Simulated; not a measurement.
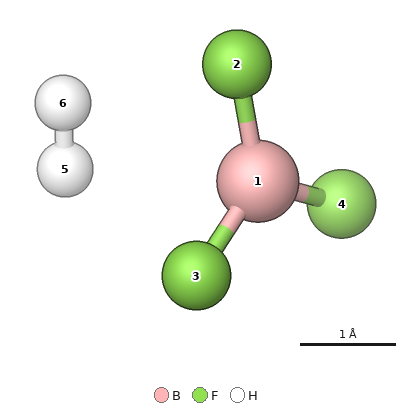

**Figure 1.** The input geometry (ball-and-stick view, seen at a tilt; atoms are numbered from 1 in the order of the input).

Nudged elastic band of BH2F3

The run: nudged elastic band of BH2F3. Method and program: RKS PBE0/def2-SVP.

It belongs to a series of runs on one base structure; here: band between the two ends. Figures and captions count atoms from 1; the log counts them from 0 in places.

The program's output
```
Engine: dft, aarch64-unknown-linux-gnu
Functional definition: PBE0
  parameter a = 0.25
  parameter kappa = 0.804
  parameter beta = 0.06672455060314922
  exchange = (1 - a)*pbe_x(kappa = kappa, mu = beta*pi^2/3) + a*exact_x
  correlation = pbe_c(beta = beta)
688 factors; integrals over basis functions are off by at most 3.9e-4 eV
mean field evaluation 1: about -8845.8225 eV, gradient 3.9e1 eV
mean field evaluation 2: about -8844.4790 eV, gradient 5.0e1 eV
mean field evaluation 4: about -8847.9683 eV, gradient 2.7e-1 eV
mean field evaluation 8: about -8848.0269 eV, gradient 9.2e-3 eV
mean field -8848.02691129 eV, -325.1589915819 hartree, gradient 3.4e-5 eV, S^2 0.000000; 0 other end points of the search recorded, 0 dependent functions left out
the calculation of the forces begins
reference -8848.02693148 eV, -325.1589923239 hartree; 17, 17 occupied and 49, 49 virtual orbitals, 688 factors
689 factors; integrals over basis functions are off by at most 1.4e-3 eV
mean field evaluation 16: about -8846.8168 eV, gradient 1.0e0 eV
mean field -8846.86956848 eV, -325.1164600180 hartree, gradient 1.5e-5 eV, S^2 0.000000; 0 other end points of the search recorded, 0 dependent functions left out
[... from here on the field's lines of each further geometry are left out, up to the last ...]
NEB iter   1: max|band force component| = 4.853e1 eV/Å  barrier→ = 8.7405 eV  barrier← = 7.5832 eV  Δτ_max = 0.2000 Å  (210 SCF iters)
NEB iter   2: max|band force component| = 3.911e0 eV/Å  barrier→ = 1.9298 eV  barrier← = 0.7725 eV  Δτ_max = 0.1974 Å  (228 SCF iters)
NEB iter   3: max|band force component| = 2.284e0 eV/Å  barrier→ = 2.0128 eV  barrier← = 0.8555 eV  Δτ_max = 0.2000 Å  (205 SCF iters)
NEB iter   4: max|band force component| = 3.859e0 eV/Å  barrier→ = 2.0600 eV  barrier← = 0.9026 eV  Δτ_max = 0.0993 Å  (199 SCF iters)
NEB iter   5: max|band force component| = 7.917e-1 eV/Å  barrier→ = 1.7000 eV  barrier← = 0.5426 eV  Δτ_max = 0.1308 Å  (194 SCF iters)
NEB iter   6: max|band force component| = 9.092e-1 eV/Å  barrier→ = 1.6663 eV  barrier← = 0.5090 eV  Δτ_max = 0.0651 Å  (193 SCF iters)
NEB iter   7: max|band force component| = 5.669e-1 eV/Å  barrier→ = 1.6269 eV  barrier← = 0.4695 eV  Δτ_max = 0.0660 Å  (190 SCF iters)
NEB iter   8: max|band force component| = 1.379e0 eV/Å  barrier→ = 1.6390 eV  barrier← = 0.4816 eV  CI = image 3  Δτ_max = 0.0679 Å  (200 SCF iters)
NEB iter   9: max|band force component| = 1.241e0 eV/Å  barrier→ = 1.8162 eV  barrier← = 0.6589 eV  CI = image 3  Δτ_max = 0.1109 Å  (197 SCF iters)
NEB iter  10: max|band force component| = 1.101e0 eV/Å  barrier→ = 1.9415 eV  barrier← = 0.7841 eV  CI = image 3  Δτ_max = 0.0738 Å  (200 SCF iters)
NEB iter  11: max|band force component| = 8.590e-1 eV/Å  barrier→ = 1.9038 eV  barrier← = 0.7465 eV  CI = image 3  Δτ_max = 0.0889 Å  (195 SCF iters)
NEB iter  12: max|band force component| = 1.487e-1 eV/Å  barrier→ = 1.9043 eV  barrier← = 0.7470 eV  CI = image 3  Δτ_max = 0.0164 Å  (199 SCF iters)
NEB iter  13: max|band force component| = 1.450e-1 eV/Å  barrier→ = 1.9044 eV  barrier← = 0.7470 eV  CI = image 3  Δτ_max = 0.0063 Å  (184 SCF iters)
the calculation of the forces begins
reference -8846.83615988 eV, -325.1152322747 hartree; 17, 17 occupied and 49, 49 virtual orbitals, 690 factors
688 factors; integrals over basis functions are off by at most 1.9e-3 eV
mean field evaluation 864: about -8846.1227 eV, gradient 7.2e-4 eV
mean field -8846.12265214 eV, -325.0890113488 hartree, gradient 1.3e-5 eV, S^2 0.000000; 1 other end points of the search recorded, 0 dependent functions left out
the calculation of the forces begins
reference -8846.12267087 eV, -325.0890120373 hartree; 17, 17 occupied and 49, 49 virtual orbitals, 688 factors
NEB iter  14: max|band force component| = 2.816e-2 eV/Å  barrier→ = 1.9043 eV  barrier← = 0.7469 eV  CI = image 3  Δτ_max = 0.0000 Å  (321 SCF iters)
```

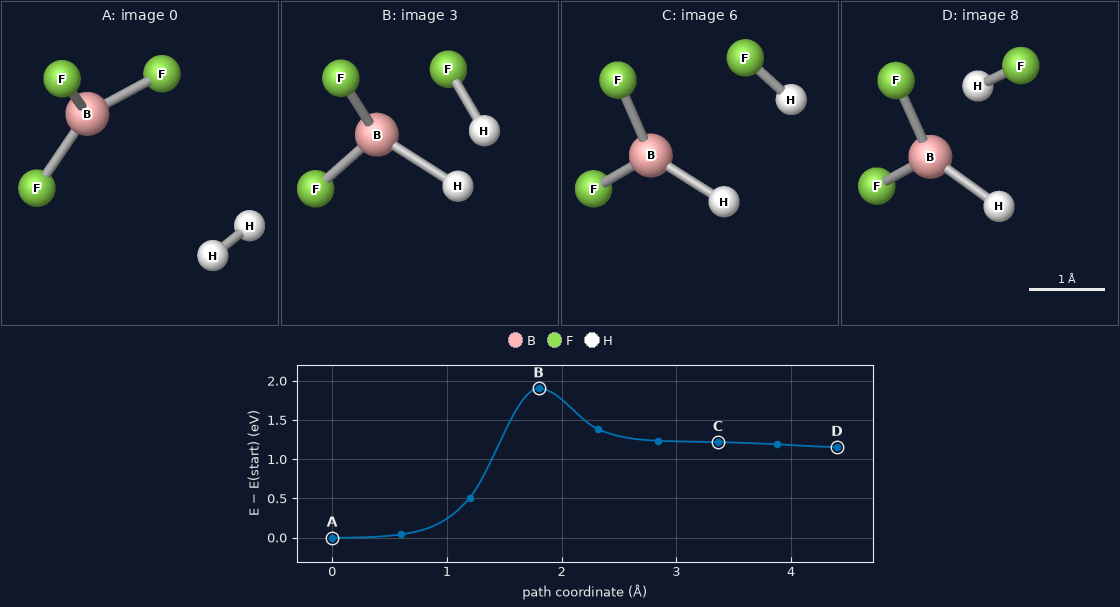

**Figure 2.** Images of the last band (counted from 0; ball-and-stick, seen at a tilt) above the energy along the path; the line is a cubic interpolation that uses the forces. The highest image is number 3, 1.904 eV above the start and 0.747 eV above the end (the climbing image); the end lies 1.157 eV above the start. The path is 4.40 Å long. The band converged in 14 iterations.

```
Total energy: -8846.12267087 eV, -325.0890120373 hartree
Atom 0 at     0.014216    -0.274396     0.002959 Å, force    -0.020419     0.013892    -0.024732 eV/Å
Atom 1 at     0.018762     0.122580     1.557295 Å, force    -0.007895     0.001522    -0.014521 eV/Å
Atom 2 at     1.149434     0.109636    -0.558380 Å, force     0.023526    -0.016897     0.019941 eV/Å
Atom 3 at    -1.143987     0.062702    -0.542333 Å, force    -0.011581    -0.003007     0.025817 eV/Å
Atom 4 at     0.038566    -1.562136     0.377703 Å, force     0.010331     0.001913    -0.004026 eV/Å
Atom 5 at     0.034407    -0.984285     1.296956 Å, force     0.006038     0.002576    -0.002480 eV/Å
Dipole moment:     0.008648    -0.362258     0.243275 e Å
this run last wrote the band of iteration 14 to [file]
```

The last band as extended XYZ (Å, eV, eV/Å)
```
6
Properties=species:S:1:pos:R:3:forces:R:3 image=0 energy=-8848.02691
B    -0.0095    0.4354    0.0167    0.0002  -0.0014  -0.0069
F    -0.0160    0.8110    1.2730    0.0001   0.0012   0.0040
F     1.1278    0.2884   -0.6179   -0.0013   0.0003   0.0015
F    -1.1410    0.2274   -0.6112    0.0011   0.0001   0.0014
H     0.0855   -2.3132    0.6962    0.0001   0.0000  -0.0006
H     0.0646   -1.9748    1.3773   -0.0001  -0.0001   0.0006
6
Properties=species:S:1:pos:R:3:forces:R:3 image=1 energy=-8847.98456
B    -0.0025    0.2600    0.0877   -0.0044   0.0873  -0.0108
F    -0.0110    0.6660    1.3384   -0.0018   0.0884  -0.0373
F     1.1350    0.1338   -0.5537    0.0000   0.0259  -0.0001
F    -1.1345    0.0632   -0.5458   -0.0014   0.0268  -0.0017
H     0.0659   -1.9826    0.5583    0.0032  -0.1000   0.0260
H     0.0585   -1.6664    1.2493    0.0045  -0.1284   0.0240
6
Properties=species:S:1:pos:R:3:forces:R:3 image=2 energy=-8847.51477
B     0.0060    0.0167    0.1314   -0.0292   0.9494   0.4056
F     0.0012    0.4048    1.4271   -0.0270   0.8483  -0.3968
F     1.1392    0.0668   -0.5435   -0.0187  -0.1256   0.0726
F    -1.1343    0.0012   -0.5333    0.0296  -0.1175   0.0747
H     0.0532   -1.6971    0.4849    0.0147  -0.4339   0.2894
H     0.0461   -1.3183    1.1676    0.0306  -1.1208  -0.4456
6
Properties=species:S:1:pos:R:3:forces:R:3 image=3 energy=-8846.12265
B     0.0142   -0.2744    0.0030   -0.0204   0.0139  -0.0247
F     0.0188    0.1226    1.5573   -0.0079   0.0015  -0.0145
F     1.1494    0.1096   -0.5584    0.0235  -0.0169   0.0199
F    -1.1440    0.0627   -0.5423   -0.0116  -0.0030   0.0258
H     0.0386   -1.5621    0.3777    0.0103   0.0019  -0.0040
H     0.0344   -0.9843    1.2970    0.0060   0.0026  -0.0025
6
Properties=species:S:1:pos:R:3:forces:R:3 image=4 energy=-8846.64541
B     0.0121   -0.4046   -0.2166    0.0094  -0.1624  -0.2961
F     0.0255    0.0472    1.7226    0.0000  -0.0527   0.2132
F     1.1389    0.1617   -0.5980   -0.0083   0.0461  -0.0572
F    -1.1397    0.1241   -0.5759    0.0017   0.0458  -0.0540
H     0.0358   -1.5668    0.1692   -0.0062  -0.0081  -0.2386
H     0.0388   -0.8875    1.6327    0.0034   0.1314   0.4327
6
Properties=species:S:1:pos:R:3:forces:R:3 image=5 energy=-8846.79076
B     0.0011   -0.4386   -0.3660    0.0011  -0.0142  -0.0179
F     0.0537    0.0323    1.7999    0.0004  -0.0017   0.0077
F     1.1390    0.1502   -0.6718   -0.0056   0.0091  -0.0122
F    -1.1247    0.1925   -0.6279    0.0040   0.0091  -0.0121
H    -0.0143   -1.6052   -0.0547   -0.0014  -0.0082  -0.0381
H     0.0567   -0.8571    2.0547    0.0015   0.0059   0.0726
6
Properties=species:S:1:pos:R:3:forces:R:3 image=6 energy=-8846.80770
B    -0.0775   -0.4762   -0.4199   -0.0018   0.0012  -0.0049
F    -0.0597   -0.0303    1.8200   -0.0129  -0.0062   0.0018
F     1.1079    0.0660   -0.6258    0.0030  -0.0036   0.0088
F    -1.1445    0.2540   -0.6632   -0.0007   0.0017  -0.0043
H    -0.1726   -1.6558   -0.1966   -0.0070  -0.0031  -0.0097
H     0.4578   -0.6837    2.2197    0.0194   0.0100   0.0083
6
Properties=species:S:1:pos:R:3:forces:R:3 image=7 energy=-8846.83614
B    -0.1222   -0.5391   -0.4048   -0.0030  -0.0067   0.0008
F    -0.1660   -0.1635    1.8552   -0.0174  -0.0319   0.0062
F     1.1005   -0.0345   -0.4724    0.0010  -0.0069   0.0325
F    -1.1306    0.2550   -0.6895    0.0058   0.0080  -0.0018
H    -0.2797   -1.7220   -0.2622   -0.0152  -0.0068  -0.0195
H     0.7094   -0.3218    2.1079    0.0288   0.0443  -0.0183
6
Properties=species:S:1:pos:R:3:forces:R:3 image=8 energy=-8846.86957
B    -0.1298   -0.5926   -0.3660    0.0080  -0.0041  -0.0028
F    -0.1585   -0.3273    1.9115   -0.0012  -0.0036   0.0035
F     1.1237   -0.1513   -0.2924    0.0080   0.0005   0.0033
F    -1.0608    0.2937   -0.6374   -0.0132   0.0084  -0.0035
H    -0.3625   -1.7695   -0.3597   -0.0030  -0.0038   0.0021
H     0.6994    0.0212    1.8782    0.0014   0.0026  -0.0025
```

This output came from the following input.

Input
```yaml
crystal:
  periodic: [false, false, false]
  atoms:
    - { symbol: B, position_ang: [-0.009512, 0.435378, 0.016652] }
    - { symbol: F, position_ang: [-0.016007, 0.811025, 1.273048] }
    - { symbol: F, position_ang: [1.127842, 0.288369, -0.617865] }
    - { symbol: F, position_ang: [-1.141018, 0.227367, -0.611208] }
    - { symbol: H, position_ang: [0.08549, -2.313222, 0.696247] }
    - { symbol: H, position_ang: [0.064604, -1.974816, 1.377326] }
basis:
  gaussian: { orbitals: def2-SVP }
hamiltonian:
  xc: pbe0
neb:
  order_check: false
  images: 7
  f_tol: 0.05
  max_iterations: 60
  final_atoms:
    - { symbol: B, position_ang: [-0.12978015, -0.59258795, -0.36597553] }
    - { symbol: F, position_ang: [-0.15852225, -0.32731215, 1.91148115] }
    - { symbol: F, position_ang: [1.12365309, -0.15134438, -0.29239913] }
    - { symbol: F, position_ang: [-1.06083237, 0.29371035, -0.63743682] }
    - { symbol: H, position_ang: [-0.36247074, -1.76954968, -0.35969449] }
    - { symbol: H, position_ang: [0.69935142, 0.02118481, 1.87822481] }
  initial_path:
    images:
      - { positions_ang: [[-0.009512, 0.435378, 0.016652], [-0.016007, 0.811025, 1.273048], [1.127842, 0.288369, -0.617865], [-1.141018, 0.227367, -0.611208], [0.08549, -2.313222, 0.696247], [0.064604, -1.974816, 1.377326]] }
      - { positions_ang: [[-0.00743465, 0.32804993, 0.01433193], [-0.01255942, 0.60251486, 1.37406555], [1.13145436, 0.22162627, -0.6263405], [-1.14173729, 0.1739552, -0.62172829], [0.08051041, -2.08848748, 0.63532174], [0.06116559, -1.76355779, 1.35854958]] }
      - { positions_ang: [[-0.00535731, 0.22072187, 0.01201186], [-0.00911184, 0.39400473, 1.47508309], [1.13506673, 0.15488354, -0.634816], [-1.14245657, 0.1205434, -0.63224858], [0.07553083, -1.86375296, 0.57439648], [0.05772717, -1.55229957, 1.33977315]] }
      - { positions_ang: [[-0.00327996, 0.1133938, 0.00969179], [-0.00566427, 0.18549459, 1.57610064], [1.13867909, 0.08814081, -0.6432915], [-1.14317586, 0.0671316, -0.64276888], [0.07055124, -1.63901845, 0.51347122], [0.05428876, -1.34104136, 1.32099673]] }
      - { positions_ang: [[-0.00120262, 0.00606574, 0.00737172], [-0.00221669, -0.02301554, 1.67711818], [1.14229145, 0.02139808, -0.65176699], [-1.14389515, 0.0137198, -0.65328917], [0.06557166, -1.41428393, 0.45254596], [0.05085035, -1.12978315, 1.3022203]] }
      - { positions_ang: [[-0.033347, -0.14359768, -0.08596509], [-0.04129308, -0.09908969, 1.73570892], [1.13763186, -0.02178754, -0.56192503], [-1.12312945, 0.08371744, -0.64932608], [-0.04143894, -1.50310037, 0.24948585], [0.21297561, -0.84204116, 1.44622143]] }
      - { positions_ang: [[-0.06549138, -0.29326111, -0.17930191], [-0.08036947, -0.17516384, 1.79429967], [1.13297227, -0.06497315, -0.47208306], [-1.10236376, 0.15371508, -0.64536299], [-0.14844954, -1.5919168, 0.04642574], [0.37510088, -0.55429917, 1.59022256]] }
      - { positions_ang: [[-0.09763576, -0.44292453, -0.27263872], [-0.11944586, -0.251238, 1.85289041], [1.12831268, -0.10815877, -0.38224109], [-1.08159806, 0.22371272, -0.64139991], [-0.25546014, -1.68073324, -0.15663438], [0.53722615, -0.26655718, 1.73422369]] }
      - { positions_ang: [[-0.12978015, -0.59258795, -0.36597553], [-0.15852225, -0.32731215, 1.91148115], [1.12365309, -0.15134438, -0.29239913], [-1.06083237, 0.29371035, -0.63743682], [-0.36247074, -1.76954968, -0.35969449], [0.69935142, 0.02118481, 1.87822481]] }
```

Launch command:
```bash
dft run input.yaml --threads 1 --pin off --max-ram 2048MiB --backend cpu --events-out ev --progress --plain --runs-dir out
```

Summary

| quantity | value |
| --- | --- |
| outcome | converged |
| highest image above the start | 1.904 eV |
| highest image above the end | 0.747 eV |
| hardware | 1 thread of Arm Neoverse V2, 24 GiB of memory available, shared host |
| wall time | 2.3 min |
| peak memory | 0.12 GiB |

Remarks

Whether the highest image is a saddle point, and of what order, was not checked.
